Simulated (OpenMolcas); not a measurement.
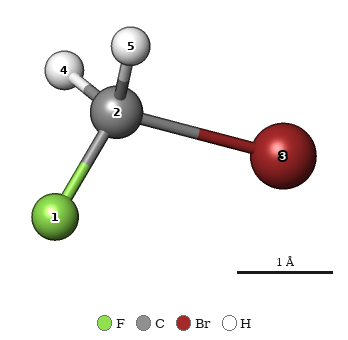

Figure 1. The input geometry (ball-and-stick view, seen at a tilt; atoms are numbered from 1 in the order of the input). Bond lengths as drawn: Br–C 1.93 Å, C–F 1.35 Å and C–H 1.09 Å.

Single-point calculation of CH₂BrF (part 1 of 2)

The run: single-point calculation of CH₂BrF, SMILES FCBr. Method and program: CCSD(T)/cc-pVDZ, RHF (OpenMolcas 26.06).

The geometry comes from this level: PBE0-D4/def2-TZVP.

**The input**
```
* CH2BrF CCSD(T)

&gateway
 baslib
 $CurrDir
 basisset
 F.cc-pVDZ....
 F1 0.686900 1.170700 0.163000 angstrom
 End of Basis
 basisset
 C.cc-pVDZ....
 C2 0.150000 -0.066700 0.076600 angstrom
 End of Basis
 basisset
 Br.cc-pVDZ....
 Br3 -1.544900 -0.012500 -0.855200 angstrom
 End of Basis
 basisset
 H.cc-pVDZ....
 H4 0.807700 -0.713600 -0.500400 angstrom
 H5 -0.049700 -0.451500 1.074600 angstrom
 End of Basis

&seward

&scf
 thresholds
 1e-10 1e-07 1e-07 1e-05
 prorbitals
 1 1

&rasscf
 fileorb
 $Project.ScfOrb
 spin
 1
 nactel
 0 0 0
 inactive
 26
 ras2
 0
 outorbitals
 Canonical
 orblisting
 Nothing

&motra
 jobiph
 frozen
 11

&ccsdt
 cct
 triples
 2
 iterations
 80
 accuracy
 1e-08
 extrapolation
 5 4
```

Hardware: 1 thread of Arm Neoverse V1, 24 GiB of memory available, shared host.

Launched with:
```bash
export MOLCAS_MEM=1860
pymolcas mol.input > mol.log
```

**The program's output**
```
--- Start Module: gateway ---

                                              &GATEWAY

                       available to each process: 1.9 GB of memory, 1 thread

 Basis Set     1 Label: F.CC-PVDZ....
 Basis set is read from library:.
 basistype.tbl is not found

 Basis Set     2 Label: C.CC-PVDZ....
 Basis set is read from library:.
 basistype.tbl is not found

 Basis Set     3 Label: BR.CC-PVDZ....
 Basis set is read from library:.
 basistype.tbl is not found

 Basis Set     4 Label: H.CC-PVDZ....
 Basis set is read from library:.
 basistype.tbl is not found

++    Symmetry information:
      ---------------------

                    Character Table for C1

                             E
                    a        1  x, y, xy, Rz, z, xz, Ry, yz, Rx, I
--

++    Basis set information:
      ----------------------

      Basis set label: F.CC-PVDZ.........

      Electronic valence basis set:
      ------------------
      Associated Effective Charge   9.000000 au
      Associated Actual Charge      9.000000 au
      Nuclear Model: Point charge

      Shell  nPrim  nBasis  Cartesian Spherical Contaminant
         s       9       3        X
         p       4       2        X
         d       1       1                 X

      Basis set label: C.CC-PVDZ.........

      Electronic valence basis set:
      ------------------
      Associated Effective Charge   6.000000 au
      Associated Actual Charge      6.000000 au
      Nuclear Model: Point charge

      Shell  nPrim  nBasis  Cartesian Spherical Contaminant
         s       9       3        X
         p       4       2        X
         d       1       1                 X

      Basis set label: BR.CC-PVDZ.........

      Electronic valence basis set:
      ------------------
      Associated Effective Charge  35.000000 au
      Associated Actual Charge     35.000000 au
      Nuclear Model: Point charge

      Shell  nPrim  nBasis  Cartesian Spherical Contaminant
         s      14       5        X
         p      11       4        X
         d       6       2                 X

      Basis set label: H.CC-PVDZ.........

      Electronic valence basis set:
      ------------------
      Associated Effective Charge   1.000000 au
      Associated Actual Charge      1.000000 au
      Nuclear Model: Point charge

      Shell  nPrim  nBasis  Cartesian Spherical Contaminant
         s       4       2        X
         p       1       1        X
--

++    Molecular structure info:
      -------------------------

                    ************************************************
                    **** Cartesian Coordinates / bohr, angstrom ****
                    ************************************************

     Center  Label                x              y              z                     x              y              z
        1      F1               1.298053       2.212302       0.308025              0.686900       1.170700       0.163000
        2      C2               0.283459      -0.126045       0.144753              0.150000      -0.066700       0.076600
        3      BR3             -2.919438      -0.023622      -1.616094             -1.544900      -0.012500      -0.855200
        4      H4               1.526332      -1.348509      -0.945619              0.807700      -0.713600      -0.500400
        5      H5              -0.093919      -0.853211       2.030700             -0.049700      -0.451500       1.074600

                    ***************************************
                    *    InterNuclear Distances / bohr    *
                    ***************************************

               1 F1            2 C2            3 BR3           4 H4            5 H5
    1 F1       0.000000
    2 C2       2.554198        0.000000
    3 BR3      5.146729        3.656449        0.000000
    4 H4       3.781945        2.056225        4.687188        0.000000
    5 H5       3.781874        2.056205        4.687310        3.424764        0.000000

                    *******************************************
                    *    InterNuclear Distances / angstrom    *
                    *******************************************

               1 F1            2 C2            3 BR3           4 H4            5 H5
    1 F1       0.000000
    2 C2       1.351623        0.000000
    3 BR3      2.723532        1.934910        0.000000
    4 H4       2.001319        1.088107        2.480353        0.000000
    5 H5       2.001281        1.088097        2.480418        1.812307        0.000000

                    **************************************
                    *    Valence Bond Angles / degree    *
                    **************************************
                          Atom centers                 Phi
                      1 F1       2 C2       4 H4       109.76
                      1 F1       2 C2       5 H5       109.76
                      4 H4       2 C2       5 H5       112.77
--

            Nuclear Potential Energy            165.59995008 au

--- Stop Module: gateway /rc=_RC_ALL_IS_WELL_ ---

--- Start Module: seward ---

                                              &SEWARD

                       available to each process: 1.9 GB of memory, 1 thread

               SEWARD will generate:
                  Multipole Moment integrals up to order  2
                  Kinetic Energy integrals
                  Nuclear Attraction integrals (point charge)
                  One-Electron Hamiltonian integrals
                  Velocity integrals
                  Orbital angular momentum around ( -1.7948   0.3255  -1.0619 )
                  Velocity quadrupole around ( -1.7948   0.3255  -1.0619 )
                  Two-Electron Repulsion integrals

                   Integrals are discarded if absolute value <: 1.00E-14
                   Integral cutoff threshold is set to       <: 1.00E-16

            Nuclear Potential Energy            165.59995008 au

      Basis set specifications :
      Symmetry species         a
      Basis functions           65

--- Stop Module: seward /rc=_RC_ALL_IS_WELL_ ---
--- Module seward spent 1 second ---

--- Start Module: scf ---

                                                &SCF

                       available to each process: 1.9 GB of memory, 1 thread

++    Input section:
      --------------

      Header of the integral files:

      Cartesian coordinates in angstrom:
      -----------------------------------------------------
      No.  Label        X            Y            Z
      -----------------------------------------------------
       1   F1         0.68690000   1.17070000   0.16300000
       2   C2         0.15000000  -0.06670000   0.07660000
       3   BR3       -1.54490000  -0.01250000  -0.85520000
       4   H4         0.80770000  -0.71360000  -0.50040000
       5   H5        -0.04970000  -0.45150000   1.07460000
      -----------------------------------------------------
      Nuclear repulsion energy =  165.59995008
--

++    Orbital specifications:
      -----------------------

      Symmetry species               1
                                     a
      Frozen orbitals                0
      Occupied orbitals             26
      Secondary orbitals            39
      Deleted orbitals               0
      Total number of orbitals      65
      Number of basis functions     65
--

      Molecular charge                           0.000

++    Optimization specifications:
      ----------------------------

      SCF Algorithm: Conventional
      Minimized density differences are used
      Number of density matrices in core                 5
      Maximum number of NDDO SCF iterations            400
      Maximum number of HF SCF iterations              400
      Threshold for SCF energy change             1.00E-10
      Threshold for density matrix                1.00E-07
      Threshold for Fock matrix                   1.00E-07
      Threshold for linear dependence             1.00E-09
      Threshold at which DIIS is turned on        1.50E-01
      Maximum depth in the DIIS procedure                5
      Maximum depth in the BFGS Hessian update          30
      Threshold at which QNR/C2DIIS is turned on  7.50E-02
      Threshold for Norm(delta) (QNR/C2DIIS)      1.00E-05
      All orbitals punched on: SCFORB
--

      Input vectors read from INPORB
      Orbital file label: *Guess orbitals

++ Convergence information
                                   SCF        iterations: Energy and convergence statistics

Iter     Tot. SCF        One-elec.       Two-elec.     Energy      Max Dij or  Max Fij      DNorm      TNorm      AccCon     Time
         Energy          Energy          Energy        Change      Delta Norm                                                in Sec.

 The total and one-electron energies are shifted by a value of      2000. a.u.

   1  -710.546863503 -2099.891264138  1223.744450559   0.00E+00    2.02E-01*   3.92E-01*    1.04E+01   3.20E+02   None         0.
   2  -710.789652911 -2104.009402478  1227.619799490  -2.43E-01*   1.23E-01*   6.50E-02*    2.92E+00   3.21E+02   EDIIS        0.
   3  -710.827802373 -2103.674426642  1227.246674192  -3.81E-02*   1.84E-02*   2.78E-02*    1.12E+00   3.20E+02   c2DIIS       0.
   4  -710.846841945 -2103.483891669  1227.037099647  -1.90E-02*   1.12E-02*   2.88E-03*    1.91E-01   3.21E+02   QNRc2DIIS    0.
   5  -710.847187463 -2103.606269739  1227.159132200  -3.46E-04*   7.79E-03*   1.54E-03*    4.60E-02   3.21E+02   QNRc2DIIS    0.
   6  -710.847246784 -2103.588967997  1227.141771137  -5.93E-05*   1.19E-03*   6.22E-04*    1.80E-02   3.21E+02   QNRc2DIIS    0.
   7  -710.847252396 -2103.589673451  1227.142470979  -5.61E-06*   5.94E-04*   1.54E-04*    4.80E-03   3.21E+02   QNRc2DIIS    0.
   8  -710.847252851 -2103.596577651  1227.149374724  -4.55E-07*   1.43E-04*   5.09E-05*    1.36E-03   3.21E+02   QNRc2DIIS    0.
   9  -710.847252885 -2103.594343927  1227.147140965  -3.37E-08*   2.26E-05*   9.18E-06*    2.28E-04   3.21E+02   QNRc2DIIS    0.
  10  -710.847252886 -2103.593718299  1227.146515336  -1.30E-09*   8.28E-06    2.77E-06*    4.24E-05   3.21E+02   QNRc2DIIS    0.
  11  -710.847252886 -2103.593950542  1227.146747580  -1.36E-10*   2.23E-06    6.94E-07*    1.57E-04   3.21E+02   QNRc2DIIS    0.
  12  -710.847252886 -2103.593945803  1227.146742841  -5.46E-12    1.06E-06    2.72E-07*    1.17E-04   3.21E+02   QNRc2DIIS    0.
  13  -710.847252886 -2103.593952299  1227.146749336  -2.73E-12    2.25E-07    5.48E-08     7.00E-03   3.21E+02   QNRc2DIIS    0.

       Convergence after  13 Iterations
--

 *****************************************************************************************************************************
 *                                             SCF/KS-DFT Program, Final results                                             *
 *                                                       Final Results                                                       *
 *****************************************************************************************************************************

::    Total SCF energy                              -2710.8472528862
      One-electron energy                           -4103.5939522989
      Two-electron energy                            1227.1467493362
      Nuclear repulsion energy                        165.5999500765
      Kinetic energy (interpolated)                  2709.9401025353
      Virial theorem                                    1.0003347492
      Total spin, S(S+1)                                0.0000000000
      Total spin, S                                     0.0000000000
      Max non-diagonal density matrix element           0.0000003324
      Max non-diagonal Fock matrix element              0.0000000416

      All orbitals with orbital energies smaller than  E(LUMO)+0.5 are printed

++    Molecular orbitals:
      -------------------

      Title: SCF orbitals

      Molecular orbitals for symmetry species 1: a

          Orbital            1         2         3         4         5         6         7         8         9        10
          Energy         -490.0737  -65.2102  -58.5671  -58.5658  -58.5657  -26.3159  -11.3880   -9.8588   -7.4718   -7.4633
          Occ. No.          2.0000    2.0000    2.0000    2.0000    2.0000    2.0000    2.0000    2.0000    2.0000    2.0000

          Orbital           11        12        13        14        15        16        17        18        19        20
          Energy           -7.4629   -3.2086   -3.2044   -3.2041   -3.1943   -3.1943   -1.6364   -1.0714   -0.9161   -0.7453
          Occ. No.          2.0000    2.0000    2.0000    2.0000    2.0000    2.0000    2.0000    2.0000    2.0000    2.0000

          Orbital           21        22        23        24        25        26        27        28        29        30
          Energy           -0.7273   -0.6895   -0.5771   -0.5008   -0.4234   -0.4141    0.1430    0.2064    0.2289    0.2850
          Occ. No.          2.0000    2.0000    2.0000    2.0000    2.0000    2.0000    0.0000    0.0000    0.0000    0.0000

          Orbital           31        32
          Energy            0.5746    0.5768
          Occ. No.          0.0000    0.0000

--

++    Molecular charges:
      ------------------

      Mulliken charges per centre and basis function type
      ---------------------------------------------------

                F1      C2      BR3     H4      H5
      1s       3.9152  3.0940  7.9504  0.8824  0.8824
      2px      1.8598  0.8180  5.3724  0.0106  0.0046
      2pz      1.9425  0.9978  5.8018  0.0103  0.0209
      2py      1.5677  0.6896  5.9685  0.0101  0.0055
      3d2+     0.0020  0.0360  2.0160  0.0000  0.0000
      3d1+     0.0002  0.0209  2.0193  0.0000  0.0000
      3d0      0.0010  0.0211  2.0045  0.0000  0.0000
      3d1-     0.0011  0.0298  2.0009  0.0000  0.0000
      3d2-     0.0023  0.0370  2.0031  0.0000  0.0000
      Total    9.2919  5.7442 35.1370  0.9134  0.9134

      N-E     -0.2919  0.2558 -0.1370  0.0866  0.0866

      Total electronic charge=   52.000000

      Total            charge=   -0.000000
--

++    Molecular properties:
      ---------------------

      Charge (e):
                      =   -0.0000
      Dipole Moment (debye):
      Origin of the operator (angstrom)=   -0.9497    0.1722   -0.5619
                   X=  8.6320E-01               Y= -1.7313E+00               Z=  7.5805E-01           Total=  2.0778E+00
      Quadrupole Moment (debye*angstrom):
      Origin of the operator (angstrom)=   -0.9497    0.1722   -0.5619
                  XX= -2.9023E+01              XY= -3.1827E+00              XZ=  5.5082E-01              YY= -3.0790E+01
                  YZ= -1.4452E+00              ZZ= -2.8521E+01
      In traceless form (debye*angstrom)
                  XX=  6.3267E-01              XY= -4.7741E+00              XZ=  8.2623E-01              YY= -2.0179E+00
                  YZ= -2.1678E+00              ZZ=  1.3852E+00
--

--- Stop Module: scf /rc=_RC_ALL_IS_WELL_ ---
--- Module scf spent 1 second ---

--- Start Module: rasscf ---

                                              &RASSCF

                       available to each process: 1.9 GB of memory, 1 thread

      Header of the ONEINT file:
      --------------------------

      OrdInt status: non-squared
```

The OpenMolcas run behind this (5 atoms in its input) took 20 s of wall time on one thread of Arm Neoverse V1. The machine was shared, so the time is rough.
